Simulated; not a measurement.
System: the neptunium ion Np⁸⁹⁺, configuration [He] 2s2. The calculation used the in-house radial solver at this level: scalar-relativistic Kohn-Sham, exchange-only LDA, spin-polarised, spherical densities, finite nucleus.

Wanted: the number of electrons inside radius r (solid) and the radial density 4πr²ρ (dashed).

The count levels off at 4 electrons. Half of them lie within 0.0266 bohr, 90 % within 0.0724 bohr and 99 % within 0.111 bohr. The radial density has a minimum at 0.0289 bohr, where the count stands at 2.1; this parts the shells that the density resolves.

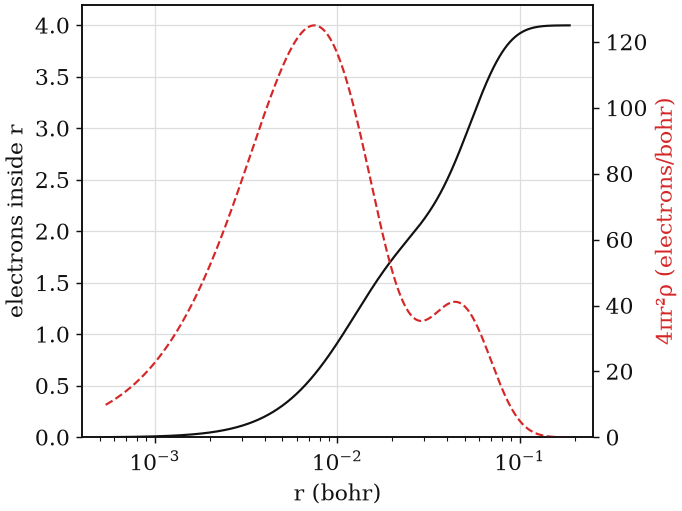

Timing: the run behind this needed 0.06 s of wall time on one thread (processor not recorded).
